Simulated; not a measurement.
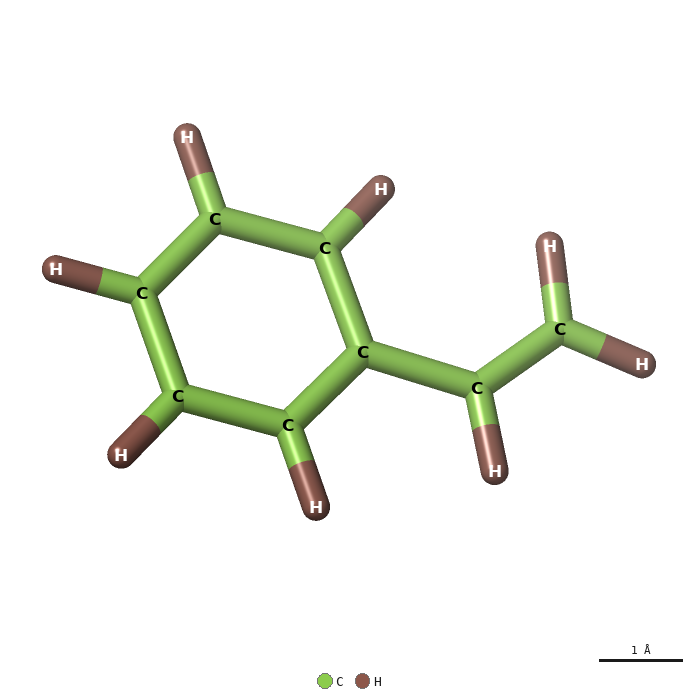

The picture shows the input geometry.

Input:

```yaml
crystal:
  periodic: [false, false, false]
  atoms:
    - {symbol: C, position_ang: [2.803348, -0.540225, 0.127613]}
    - {symbol: C, position_ang: [1.588253, -0.943936, 0.488332]}
    - {symbol: C, position_ang: [0.311453, -0.302522, 0.173519]}
    - {symbol: C, position_ang: [0.212243, 0.867703, -0.583116]}
    - {symbol: C, position_ang: [-1.019159, 1.434432, -0.852697]}
    - {symbol: C, position_ang: [-2.183883, 0.846899, -0.373567]}
    - {symbol: C, position_ang: [-2.102738, -0.313952, 0.378274]}
    - {symbol: C, position_ang: [-0.866776, -0.880013, 0.647058]}
    - {symbol: H, position_ang: [2.971009, 0.351411, -0.465923]}
    - {symbol: H, position_ang: [3.683035, -1.099489, 0.420655]}
    - {symbol: H, position_ang: [1.504201, -1.849663, 1.084887]}
    - {symbol: H, position_ang: [1.109082, 1.340675, -0.965669]}
    - {symbol: H, position_ang: [-1.074442, 2.342883, -1.441845]}
    - {symbol: H, position_ang: [-3.147790, 1.294130, -0.587016]}
    - {symbol: H, position_ang: [-3.004232, -0.781552, 0.757489]}
    - {symbol: H, position_ang: [-0.806604, -1.789382, 1.236305]}
basis:
  gaussian: {orbitals: "6-31G*"}
hamiltonian: {xc: {name: r2SCAN}, dispersion: d3bj}
md: {timestep: 0.5 fs, n_steps: 20, ensemble: nve, temperature: 300, initial_velocities: maxwell_boltzmann, seed: 391}
```

It was started with:

```sh
dft run in.yaml --threads 2 --pin off --events-out ev --progress --plain --max-ram 31744MiB --backend cpu
```

What the program printed (its end):

```
mean field -8420.34015558 eV, -309.4417932058 hartree, gradient 1.7e-5 eV, S^2 0.000000; 1 other end points of the search recorded, 0 dependent functions left out
the calculation of the forces begins
reference -8420.34016374 eV, -309.4417935058 hartree; 28, 28 occupied and 108, 108 virtual orbitals, 1656 factors
md step    20: t =    10.00 fs  T =   195.5 K  F+E_penalty+E_count = -8420.46855548 eV  E_kin = 0.353870 eV  conserved = -8420.11468553 eV  (55 SCF iters)
Total energy: -8420.46856364 eV, -309.4465121152 hartree
Atom 0 at     2.814458    -0.530257     0.107353 Å, force    -0.654348    -0.215811     0.184675 eV/Å
Atom 1 at     1.584716    -0.902080     0.496097 Å, force     0.555674    -0.712525     0.138163 eV/Å
Atom 2 at     0.322201    -0.335642     0.133252 Å, force    -1.306681     0.037068     0.909860 eV/Å
Atom 3 at     0.239784     0.868942    -0.563214 Å, force    -0.416381     0.020070    -0.043386 eV/Å
Atom 4 at    -1.007047     1.413649    -0.860938 Å, force     0.120001     0.833241    -0.035801 eV/Å
Atom 5 at    -2.208931     0.851592    -0.385125 Å, force     1.221678     0.062284     0.077861 eV/Å
Atom 6 at    -2.118198    -0.304389     0.395330 Å, force    -0.135896    -0.077570    -0.116440 eV/Å
Atom 7 at    -0.877828    -0.906778     0.663120 Å, force    -0.303420     0.470382    -1.125874 eV/Å
Atom 8 at     2.960790     0.288783    -0.579940 Å, force     0.291981     0.176231    -0.156633 eV/Å
Atom 9 at     3.653935    -1.079396     0.490623 Å, force     0.547963    -0.032416    -0.002826 eV/Å
Atom 10 at     1.462009    -1.754007     1.155718 Å, force     0.344545    -0.268863     0.250530 eV/Å
Atom 11 at     1.177051     1.386652    -0.784899 Å, force    -0.356871     0.028347    -0.314899 eV/Å
Atom 12 at    -0.988985     2.371282    -1.395795 Å, force    -0.355681    -0.220296     0.040591 eV/Å
Atom 13 at    -3.149618     1.357509    -0.546846 Å, force    -0.250320    -0.003235    -0.150093 eV/Å
Atom 14 at    -3.053260    -0.731979     0.769166 Å, force     0.274506    -0.117468     0.098390 eV/Å
Atom 15 at    -0.904100    -1.870791     1.163701 Å, force     0.423250     0.020560     0.245882 eV/Å
Dipole moment:    -0.049543     0.022877     0.018665 e Å
```

The calculation finished and met its thresholds.

The run behind this (16 atoms in its input) took 90 s (wall time) on 2 threads of AMD EPYC 7R13. The host was shared, and the program was a development build.
